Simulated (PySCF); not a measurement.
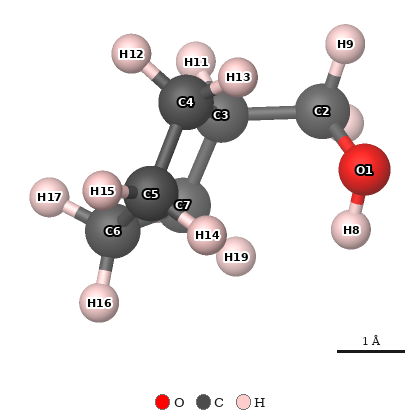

**Figure 1.** The input geometry (ball-and-stick view, seen at a tilt; atoms are numbered from 1 in the order of the input).

Spin–spin coupling calculation of C6H12O

C6H12O, SMILES OCC1CCCC1, computed with B3LYP/pcSseg-1 H:pcJ-1 indirect spin-spin coupling, non-relativistic, gas phase (PySCF 2.14.0).

The geometry comes from this level: PBE0-D3(BJ)/def2-SVP.

## Input
```
{"job": {"xc": "B3LYP", "basis": {"default": "pcSseg-1", "H": "pcJ-1"}, "nuclei": ["H", "F", "P", "Si", "B"], "kind": "j"}, "charge": 0, "multiplicity": 1}
O      1.987859     0.672707     1.024764
C      1.948851    -0.204883    -0.070215
C      0.544242    -0.418561    -0.625469
C     -0.174524     0.914725    -0.947332
C     -1.264287     1.053245     0.114630
C     -1.708736    -0.387814     0.343322
C     -0.385995    -1.152671     0.370761
H      1.517717     0.259413     1.756293
H      2.584310     0.250120    -0.846950
H      2.402211    -1.186931     0.177873
H      0.651282    -1.020679    -1.542893
H     -0.634810     0.862664    -1.947107
H      0.521393     1.766517    -0.949800
H     -0.821544     1.455795     1.041504
H     -2.082284     1.727830    -0.180623
H     -2.313152    -0.529607     1.252665
H     -2.321999    -0.726155    -0.509974
H     -0.494688    -2.222555     0.138417
H      0.034347    -1.103908     1.392670
```

The first line tells a small driver script what to run in PySCF; the rest is the geometry in Å.

Run on 1 CPU thread, shared host.

Launch command:
```bash
OMP_NUM_THREADS=1 python <driver script> task.json out
```

## Output
```
coarse grid: 15048 points
cycle   1  E = -310.8847737832  dE =  6.914e-01  |g| = 7.483e-01  |ddm| = 3.239e+00
cycle   2  E = -310.7548526899  dE =  1.299e-01  |g| = 1.116e+00  |ddm| = 1.648e+00
cycle   3  E = -311.0000476965  dE = -2.452e-01  |g| = 8.366e-02  |ddm| = 1.117e+00
cycle   4  E = -311.0011148980  dE = -1.067e-03  |g| = 3.984e-02  |ddm| = 9.911e-02
cycle   5  E = -311.0014553285  dE = -3.404e-04  |g| = 1.184e-02  |ddm| = 4.366e-02
cycle   6  E = -311.0014854056  dE = -3.008e-05  |g| = 1.718e-03  |ddm| = 1.261e-02
cycle   7  E = -311.0014860577  dE = -6.521e-07  |g| = 4.065e-04  |ddm| = 1.794e-03
final grid: 142920 points
cycle   8  E = -311.0701230992  dE = -6.231e-05  |g| = 6.843e-03  |ddm| = 3.111e-02
cycle   9  E = -311.0701129161  dE =  1.018e-05  |g| = 9.587e-03  |ddm| = 1.353e-02
cycle  10  E = -311.0701343966  dE = -2.148e-05  |g| = 7.286e-04  |ddm| = 8.064e-03
cycle  11  E = -311.0701344798  dE = -8.327e-08  |g| = 3.305e-04  |ddm| = 8.317e-04
cycle  12  E = -311.0701344997  dE = -1.984e-08  |g| = 7.158e-05  |ddm| = 3.116e-04
cycle  13  E = -311.0701345006  dE = -9.236e-10  |g| = 2.189e-05  |ddm| = 8.400e-05
```

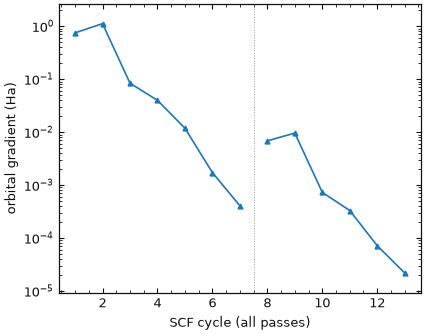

**Figure 2.** Convergence of the self-consistent field: orbital gradient against the SCF cycle. The dotted line marks the change from a coarse to the final integration grid. The first 7 cycles use a coarse grid, the final grid takes over at cycle 8, and the field converges after 13 cycles in all.

```
converged SCF energy = -311.0701345006

Indirect spin-spin couplings (Hz)
  i      j    bonds     total        FC       PSO       DSO        SD
  7 H    8 H    3     17.253    17.791     3.867    -4.405         -
  7 H    9 H    3      2.515     2.682     0.409    -0.577         -
  7 H   10 H    4     -0.956    -0.594     1.549    -1.911         -
  7 H   11 H    5     -0.201     0.072     1.394    -1.667         -
  7 H   12 H    5     -0.184     0.050     0.732    -0.965         -
  7 H   13 H    6      0.239    -0.057    -1.849     2.145         -
  7 H   14 H    6     -0.166    -0.025     0.682    -0.823         -
  7 H   16 H    6     -0.307    -0.164     0.789    -0.932         -
  7 H   17 H    5     -0.173    -0.115     0.298    -0.356         -
  7 H   18 H    5      0.408    -0.373    -3.853     4.634         -
  8 H    9 H    2    -13.277   -13.180     1.684    -1.781         -
  8 H   10 H    3      3.540     3.501    -0.147     0.186         -
  8 H   11 H    4     -0.397    -0.301     0.393    -0.489         -
  8 H   15 H    5      0.540     0.750     1.199    -1.410         -
  8 H   16 H    5     -0.207    -0.041     1.005    -1.172         -
  8 H   17 H    4     -0.846    -0.634     1.211    -1.423         -
  8 H   18 H    4     -0.459    -0.174     1.341    -1.626         -
  9 H   10 H    3      1.494     1.484     0.005     0.004         -
  9 H   13 H    5     -0.154     0.033     0.790    -0.976         -
  9 H   14 H    5      0.539     0.757     1.274    -1.492         -
  9 H   15 H    5     -0.175    -0.031     0.841    -0.986         -
  9 H   17 H    4     -0.263    -0.287    -0.305     0.329         -
  9 H   18 H    4     -0.233    -0.338    -0.892     0.996         -
 10 H   11 H    3     12.765    12.661    -0.735     0.839         -
 10 H   12 H    3      2.076     2.308     1.198    -1.430         -
 10 H   13 H    4     -0.845    -0.552     1.587    -1.879         -
 10 H   15 H    4     -0.993    -0.734     1.499    -1.758         -
 10 H   16 H    4     -0.270    -0.220    -0.134     0.084         -
 10 H   17 H    3     10.509    10.428    -0.550     0.632         -
 10 H   18 H    3      9.149     9.463     1.763    -2.077         -
 11 H   12 H    2    -13.811   -13.828     1.846    -1.830         -
 11 H   13 H    3     14.034    14.417     2.132    -2.514         -
 11 H   14 H    3      7.620     7.644    -0.097     0.073         -
 11 H   15 H    4     -0.674    -0.402     1.446    -1.717         -
 11 H   17 H    4     -0.374    -0.178     0.825    -1.021         -
 11 H   18 H    4     -0.761    -0.471     1.620    -1.910         -
 12 H   13 H    3      8.517     8.496    -0.365     0.386         -
 12 H   14 H    3      0.414     0.593     0.737    -0.916         -
 12 H   15 H    4      1.422     1.669     1.543    -1.791         -
 12 H   16 H    4     -0.592    -0.327     1.461    -1.726         -
 12 H   17 H    4     -0.762    -0.485     1.657    -1.934         -
 12 H   18 H    4     -0.223     0.009     0.898    -1.130         -
 13 H   14 H    2    -13.387   -13.379     1.930    -1.938         -
 13 H   15 H    3      6.049     6.095     0.030    -0.075         -
 13 H   16 H    3     14.977    15.376     2.225    -2.624         -
 13 H   17 H    4     -0.571    -0.299     1.477    -1.749         -
 14 H   15 H    3      0.621     0.801     0.706    -0.886         -
 14 H   16 H    3      6.106     6.165     0.086    -0.145         -
 14 H   17 H    4      1.402     1.652     1.573    -1.823         -
 14 H   18 H    4     -0.725    -0.463     1.394    -1.655         -
 15 H   16 H    2    -13.570   -13.546     1.990    -2.014         -
 15 H   17 H    3      0.338     0.537     0.821    -1.021         -
 15 H   18 H    3      7.657     7.641    -0.274     0.290         -
 16 H   17 H    3      8.329     8.356    -0.115     0.088         -
 16 H   18 H    3     13.666    14.039     2.075    -2.449         -
 17 H   18 H    2    -14.587   -14.660     1.691    -1.618         -
```

## Results in brief

```tsv
quantity	value
outcome	converged
total energy	−311.070135 hartree
HOMO	−7.41 eV
LUMO	0.73 eV
dipole moment	1.62 D
wall time	38 s
peak memory	1.2 GiB
```

Hardware: one thread of Arm Neoverse V2. The machine was shared with other jobs.
